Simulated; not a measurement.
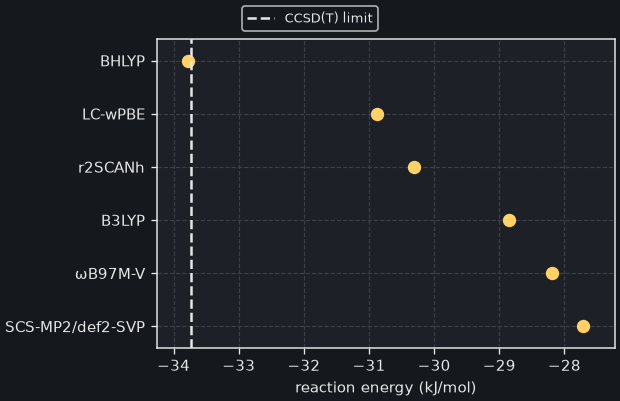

Electronic reaction energy of GeBrCl₃ ([Cl][Ge]([Cl])([Cl])[Br]) + C₃H₈Cl₃HfN (CC(C)[NH][Hf]([Cl])([Cl])[Cl]) → C₃H₈Cl₃GeN (CC(C)[NH][Ge]([Cl])([Cl])[Cl]) + HfBrCl₃ ([Cl][Hf]([Cl])([Cl])[Br]) (SMILES in brackets) at several levels (functionals in def2-TZVPP unless a basis is named), isolated molecules at PBE0-D4 triple-zeta geometries, minima by their frequencies, no zero-point or thermal terms. The line is frozen-core CCSD(T) at the basis limit (MP2 extrapolated from triple and quadruple zeta, plus CCSD(T) less MP2 in a smaller set). No dispersion term is added to BHLYP, LC-wPBE, r2SCANh and B3LYP. The distance of SCS-MP2/def2-SVP to the limit includes basis error. Core potentials past Kr.

Question: Which level comes closest to the line (CCSD(T) limit), and which misses most?

Answer: Closest BHLYP (−33.8 kJ/mol), against −33.7 kJ/mol; farthest SCS-MP2/def2-SVP (−27.7 kJ/mol).

Question: Give the values.

Answer:
| level | kJ/mol | less CCSD(T) limit |
| --- | --- | --- |
| BHLYP | −33.8 | 0.0 |
| LC-wPBE | −30.9 | 2.9 |
| r2SCANh | −30.3 | 3.4 |
| B3LYP | −28.8 | 4.9 |
| ωB97M-V | −28.2 | 5.5 |
| SCS-MP2/def2-SVP | −27.7 | 6.0 |
| CCSD(T) limit | −33.7 | 0.0 |

Known limits of this run: no scalar relativity up to krypton; outer-core shells are correlated without core-valence functions, which makes the correlated values less sure; spin-orbit coupling is left out, and with Hf it can shift these values; one conformer of each flexible molecule.
